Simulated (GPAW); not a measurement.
# Magnetic state of Co2 Ru5 Co2 0001 from several starts

Does Co2 Ru5 Co2 0001 prefer parallel or opposed moments, or none?

Program: GPAW 26.7.0. Level of theory: PBE; plane waves with GPAW's PAW setups, scalar-relativistic. Results are calculated unless marked as measured.

**1. The starting structure**

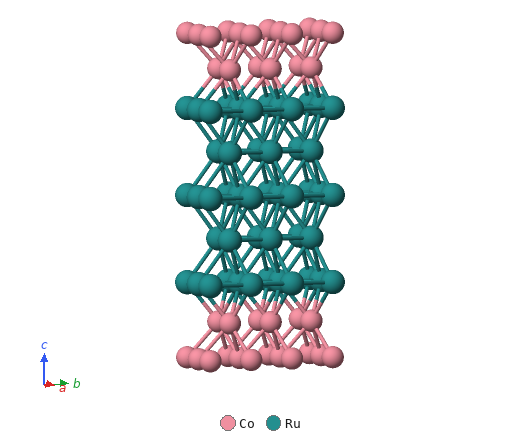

The starting structure, seen from the side, with the c axis up (cobalt pink, ruthenium teal). 2×3×1 cells are drawn. Bonds to atoms that aren't drawn are left out. Some periodic images of atoms are drawn too.

The cell holds 9 atoms: 4 Co and 5 Ru. Its edges and angles: a = 2.706 Å, b = 2.706 Å, c = 27.974 Å, α = 90.0°, β = 90.0°, γ = 120.0°. ideal sites on the substrate's mesh, layer spacings from atomic volumes, unrelaxed, 12 A of vacuum. Vacuum lies along c.

**2. Order 1, typed as ferro ++++**

Parallel moments need no larger cell; this start tests for a ferromagnetic state only.

order1.py reads:

```python
import json
import numpy as np
from ase import Atoms
from ase.parallel import paropen, parprint
from gpaw import GPAW

atoms = Atoms(['Co', 'Co', 'Ru', 'Ru', 'Ru', 'Ru', 'Ru', 'Co', 'Co'],
    cell=[[2.706, 0.0, 0.0],
         [-1.353, 2.343465, 0.0],
         [0.0, 0.0, 27.9744]],
    scaled_positions=[[0.0, 0.0, 0.214482],
         [0.333333, 0.666667, 0.277054],
         [0.0, 0.0, 0.346672],
         [0.333333, 0.666667, 0.423336],
         [0.0, 0.0, 0.5],
         [0.333333, 0.666667, 0.576664],
         [0.0, 0.0, 0.653328],
         [0.333333, 0.666667, 0.722946],
         [0.0, 0.0, 0.785518]],
    pbc=True,
    magmoms=[1.8, 1.8, 0.0, 0.0, 0.0, 0.0, 0.0, 1.8, 1.8])
atoms.calc = GPAW(mode={'name': 'pw', 'ecut': 450},
    xc='PBE',
    kpts={'size': (20, 20, 1), 'gamma': True},
    occupations={'name': 'fermi-dirac', 'width': 0.05},
    convergence={'density': 1e-05, 'energy': 1e-05},
    maxiter=250,
    mixer={'name': 'pulay', 'beta': 0.03, 'nmaxold': 8, 'weight': 100},
    symmetry={'tolerance': 1e-4},
    txt='order1.txt')
e = atoms.get_potential_energy(force_consistent=True)
res = {'free_energy': e, 'energy_sigma0': atoms.get_potential_energy(), 'fermi_energy': atoms.calc.get_fermi_level()}
res['moments'] = atoms.get_magnetic_moments().tolist()
res['total'] = atoms.get_magnetic_moment()
parprint('site moments (muB):', np.round(res['moments'], 3))
parprint(f"total moment: {res['total']:.3f} muB")
parprint(f'free energy: {e:.6f} eV')
atoms.calc.write('order1.gpw')
with paropen('results.json', 'w') as f:
    json.dump(res, f)
```

Started as:

```
$ OMP_NUM_THREADS=1 mpirun -n 4 gpaw python order1.py > order1.log
```

Numbers of over 12 decimals in the logs are rounded to 6 here.

Output:

```text
site moments (muB): [ 1.838  1.471 -0.037 -0.045  0.053 -0.045 -0.037  1.471  1.838]
total moment: 6.363 muB
free energy: -76.985202 eV

--- order1.txt ---
Input parameters:
  mode=PW(ecut=450),
  convergence={'density': 1e-05, 'energy': 1e-05},
  kpts=MonkhorstPack(size=(20, 20, 1), gamma=True),
  maxiter=250,
  mixer=Pulay(name='pulay', nmaxold=8, beta=0.03, weight=100, sigma=0.015, g_ss=None),
  occupations=Occupations(name='fermi-dirac', width=0.05),
  symmetry=Symmetry(tolerance=0.0001),
  xc=XC(name='PBE')

Diagonalizing LCAO Hamiltonian
Converting LCAO to pw mode

       Co

        Co

       Ru

        Ru

       Ru

        Ru

       Ru
        Co

       Co

Atoms  # Å, Bohr magnetons
|   | symbol |         x |        y |         z |    initial magnetic moments |
|---|--------|-----------|----------|-----------|-----------------------------|
| 0 |     Co |  0.000000 | 0.000000 |  6.000005 | ( 0.0000,  0.0000,  1.8000) |
| 1 |     Co | -0.000001 | 1.562311 |  7.750419 | ( 0.0000,  0.0000,  1.8000) |
| 2 |     Ru |  0.000000 | 0.000000 |  9.697941 | ( 0.0000,  0.0000,  0.0000) |
| 3 |     Ru | -0.000001 | 1.562311 | 11.842571 | ( 0.0000,  0.0000,  0.0000) |
| 4 |     Ru |  0.000000 | 0.000000 | 13.987200 | ( 0.0000,  0.0000,  0.0000) |
| 5 |     Ru | -0.000001 | 1.562311 | 16.131829 | ( 0.0000,  0.0000,  0.0000) |
| 6 |     Ru |  0.000000 | 0.000000 | 18.276459 | ( 0.0000,  0.0000,  0.0000) |
| 7 |     Co | -0.000001 | 1.562311 | 20.223981 | ( 0.0000,  0.0000,  1.8000) |
| 8 |     Co |  0.000000 | 0.000000 | 21.974395 | ( 0.0000,  0.0000,  1.8000) |

Unit cell  # Å
| periodic |         x |        y |         z |   lengths |     angles |
|----------|-----------|----------|-----------|-----------|------------|
|      yes |  2.706000 | 0.000000 |  0.000000 |  2.706000 |  90.000000 |
|      yes | -1.353000 | 2.343465 |  0.000000 |  2.706000 |  90.000000 |
|      yes |  0.000000 | 0.000000 | 27.974400 | 27.974400 | 119.999997 |

Number of symmetries: 12

BZ-sampling:
  Number of BZ points: 400
  Number of IBZ points: 44

  Monkhorst-Pack size: [20, 20, 1]
  Monkhorst-Pack shift: [0.025, 0.025, 0.0]

K-points  # in reciprocal-cell coordinates
|     |                                coordinates |     weight |
|-----|--------------------------------------------|------------|
|   0 | ( -0.00000000,  -0.00000000,   0.00000000) | 0.00250000 |
|   1 | (  0.05000000,  -0.00000000,   0.00000000) | 0.01500000 |
|   2 | (  0.10000000,  -0.05000000,   0.00000000) | 0.01500000 |
|   3 | (  0.10000000,  -0.00000000,   0.00000000) | 0.01500000 |
|   4 | (  0.15000000,  -0.05000000,   0.00000000) | 0.03000000 |
|   5 | (  0.15000000,  -0.00000000,   0.00000000) | 0.01500000 |
|   6 | (  0.20000000,  -0.10000000,   0.00000000) | 0.01500000 |
|   7 | (  0.20000000,  -0.05000000,   0.00000000) | 0.03000000 |
|   8 | (  0.20000000,  -0.00000000,   0.00000000) | 0.01500000 |
|   9 | (  0.25000000,  -0.10000000,   0.00000000) | 0.03000000 |
| ... |                                            |            |
|  43 | (  0.50000000,   0.50000000,   0.00000000) | 0.00750000 |

Plane wave coefficients: 3889
Cutoff: 450.000000 eV

Spin-components: 2 (collinear spins)
Bands:           78
Projectors:      54
Spin-degeneracy: 1
Datatype:        complex128

Parallelization:
  kpt:    4
  domain: 1
  band:   1

Density:
  Valence electrons: 116.0
  Components: 2
  Grid points: [ 14  14 140]
  Charge: 0.0  # |e|

Potential:
  Grid points: [ 14  14 140]

species:
  Co:
    name:    Cobalt
    Z:       27.0
    valence: 9
    core:    18
    charge:  0.0  # [|e|]
    compensation charges:
      type: gauss
      rc: 0.32  # [Å]
      lmax: 2
    cutoffs:
      filter: 1.87  # [Å]
      core: 2.55  # [Å]
    projectors
    | kind |    occ | energy [eV] | rcut [Å] |
    |------|--------|-------------|----------|
    |   4s |  2.000 |      -5.469 |    1.005 |
    |   4p |  0.000 |      -1.277 |    1.058 |
    |   3d |  7.000 |      -8.205 |    1.005 |
    |    s |        |      21.742 |    1.005 |
    |    p |        |      25.934 |    1.058 |
    |    d |        |      19.007 |    1.005 |

    Using partial waves for Co as LCAO basis

  Ru:
    name:    Ruthenium
    Z:       44.0
    valence: 16
    core:    28
    charge:  0.0  # [|e|]
    compensation charges:
      type: gauss
      rc: 0.39  # [Å]
      lmax: 2
    cutoffs:
      filter: 2.16  # [Å]
      core: 1.30  # [Å]
    projectors
    | kind |    occ | energy [eV] | rcut [Å] |
    |------|--------|-------------|----------|
    |   4s |  2.000 |     -76.316 |    1.281 |
    |   5s |  1.000 |      -4.236 |    1.281 |
    |   4p |  6.000 |     -46.423 |    1.286 |
    |   5p |  0.000 |      -0.913 |    1.286 |
    |   4d |  7.000 |      -5.203 |    1.254 |
    |    d |        |      22.008 |    1.254 |

    Using partial waves for Ru as LCAO basis

Reference energy: -767836.464537  # eV

eigensolver:
  PPCG
  Converge bands: occupied
  niter=2

density mixing:
  Pulay-Mixer
  Linear mixing parameters: 0.03
  Old densities: 8
  Fourier metric: weight=100, sigma=0.015

occupation numbers:
  Fermi-Dirac:
    width: 0.0500  # eV

poisson solver:
  ecut: 3600.000000  # eV

xc functional:
  name: PBE with 2 nearest neighbor stencil

convergence criteria:
- Maximum integral of absolute [dens]ity change: 1e-05 electrons / valence electron
- Maximum [total energy] change in last 3 cyles: 1e-05 eV / valence electron
- Maximum integral of absolute [eigenst]ate change: 4e-08 eV^2 / valence electron
maximum number of iterations: 250

SCF iterations
|iter     |      energy | eigst |  dens |  magmom |
|---------|-------------|-------|-------|---------|
|iter:   1|       0s |  -93.218476 | +0.31 |       |  +7.2107|
|iter:   2|      12s | -170.591272 | -0.11 | -0.67 |  +7.0207|
|iter:   3|      25s |  -81.850574 | -0.69 | -0.50 |  +6.9866|
|iter:   4|      38s |  -80.947631 | -2.12 | -1.02 |  +6.9584|
|iter:   5|      51s |  -79.679863 | -2.13 | -1.05 |  +6.8721|
|iter:   6|      64s |  -77.698645 | -1.23 | -1.12 |  +6.6074|
|iter:   7|      77s |  -77.154157 | -1.93 | -1.33 |  +6.5289|
|iter:   8|      90s |  -77.277833 | -2.45 | -1.46 |  +6.5134|
|iter:   9|     102s |  -77.084350 | -1.88 | -1.46 |  +6.4353|
|iter:  10|     114s |  -76.909356 | -2.71 | -1.44 |  +6.3956|
[... 26 iterations left out ...]
|iter:  37|     434s |  -76.947507c| -7.74c| -4.25 |  +6.3605|
|iter:  38|     440s |  -76.947507c| -7.87c| -4.39 |  +6.3613|
|iter:  39|     446s |  -76.947508c| -8.16c| -4.52 |  +6.3617|
|iter:  40|     452s |  -76.947507c| -8.43c| -4.59 |  +6.3618|
|iter:  41|     458s |  -76.947507c| -8.64c| -4.61 |  +6.3621|
|iter:  42|     464s |  -76.947507c| -8.26c| -4.63 |  +6.3625|
|iter:  43|     471s |  -76.947507c| -8.51c| -4.74 |  +6.3626|
|iter:  44|     477s |  -76.947507c| -8.42c| -4.86 |  +6.3628|
|iter:  45|     483s |  -76.947507c| -8.81c| -4.98 |  +6.3628|
|iter:  46|     489s |  -76.947507c| -8.96c| -5.03c|  +6.3630|

Converged in 46 steps
Energy contributions relative to reference atoms: (reference = -767836.464537)

Energy contributions:
  Kinetic:          20.764072
  Coulomb:         -33.489409
  Zero:              0.039349
  External:          0.000000
  Xc:              -64.223825
  Entropy:          -0.075391
  Spinorbit:         0.000000
  ----------------------------
  Free energy:     -76.985202
  Extrapolated:    -76.947507

dipole moment: (-31.898871, -31.192025, -0.000056)  # |e|*Ang

Total magnetic moment: (0.000000, 0.000000, 6.362984)

Local magnetic moments
|        x |        y |         z |
|----------|----------|-----------|
| 0.000000 | 0.000000 |  1.837757 |  # Co   0
| 0.000000 | 0.000000 |  1.471142 |  # Co   1
| 0.000000 | 0.000000 | -0.036932 |  # Ru   2
| 0.000000 | 0.000000 | -0.044515 |  # Ru   3
| 0.000000 | 0.000000 |  0.053312 |  # Ru   4
| 0.000000 | 0.000000 | -0.044515 |  # Ru   5
| 0.000000 | 0.000000 | -0.036932 |  # Ru   6
| 0.000000 | 0.000000 |  1.471142 |  # Co   7
| 0.000000 | 0.000000 |  1.837757 |  # Co   8

Fermi level: 6.167
Eigenvalues  # (at kpt = [-0.000, -0.000, 0.000])
| band index |      eig [eV] | occ [0-1] |      eig [eV] | occ [0-1] |
|------------|---------------|-----------|---------------|-----------|
|          0 |       -66.953 |     1.000 |       -66.954 |     1.000 |
|        ... |               |           |               |           |
|         56 |         4.456 |     1.000 |         5.906 |     0.995 |
|         57 |         4.888 |     1.000 |         5.908 |     0.994 |
|         58 |         5.105 |     1.000 |         6.102 |     0.784 |
|         59 |         5.105 |     1.000 |         6.102 |     0.784 |
|         60 |         5.276 |     1.000 |         6.280 |     0.093 |
|         61 |         5.277 |     1.000 |         6.469 |     0.002 |
|         62 |         5.496 |     1.000 |         6.469 |     0.002 |
|         63 |         5.496 |     1.000 |         6.851 |     0.000 |
|         64 |         6.096 |     0.806 |         6.851 |     0.000 |
|         65 |         6.110 |     0.758 |         7.001 |     0.000 |
|         66 |         6.110 |     0.758 |         7.001 |     0.000 |
|         67 |         6.726 |     0.000 |         7.098 |     0.000 |
|         68 |         6.726 |     0.000 |         7.098 |     0.000 |
|         69 |         7.160 |     0.000 |         7.270 |     0.000 |
|         70 |         7.160 |     0.000 |         7.270 |     0.000 |
|        ... |               |           |               |           |
|         77 |        12.935 |     0.000 |        13.063 |     0.000 |

No gap
No difference between direct/indirect transitions
```

Wall time 8.6 min (4 MPI ranks of Arm Neoverse V1, shared host); peak memory 1.4 GiB; 34 min of CPU time.

Spin moment in the augmentation sphere by atom:

```csv
atom,spin moment in the augmentation sphere (μB)
Co1,1.84
Co2,1.47
Ru3,-0.04
Ru4,-0.04
Ru5,0.05
Ru6,-0.04
Ru7,-0.04
Co8,1.47
Co9,1.84
```

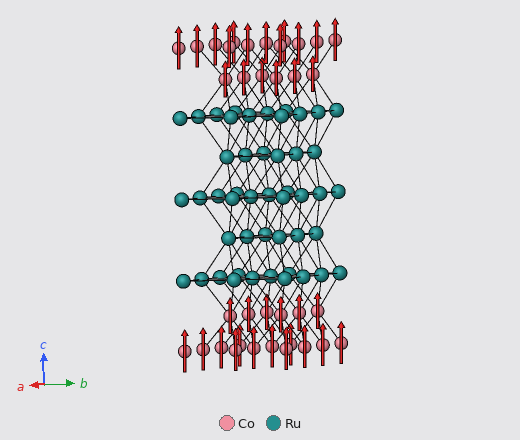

Spin moment in the augmentation sphere as arrows, the longest 1.84 μB. Up and down stand for the sign. Arrows give size and sign along the axis of quantisation, drawn up and down the page. Bonds to atoms that aren't drawn are left out. 3×2×1 cells are drawn. Some periodic images of atoms are drawn too.

Numbers from this step:

```
magnetization : 6.363 μB
final state   : ferromagnetic
```

After 46 cycles the largest moment stands at 1.84 μB.

[end of part 1 of 2]

[Logs and program files are shortened in this print: banners, set-up blocks, solver, clock and traceback lines can be left out without a mark of their own.]

[Logs are printed without paths, hosts, clocks, repeated set-up lines and the standing remarks that a program may print on its own settings, such as how far it seeks lower states.]

[Hosts, paths, dates, database ids (printed as entryN), source tags and the programs' standing remarks are cut or masked in the printed files.]

[Where a cell is said to come from a database of computed structures, the database is the Materials Project.]
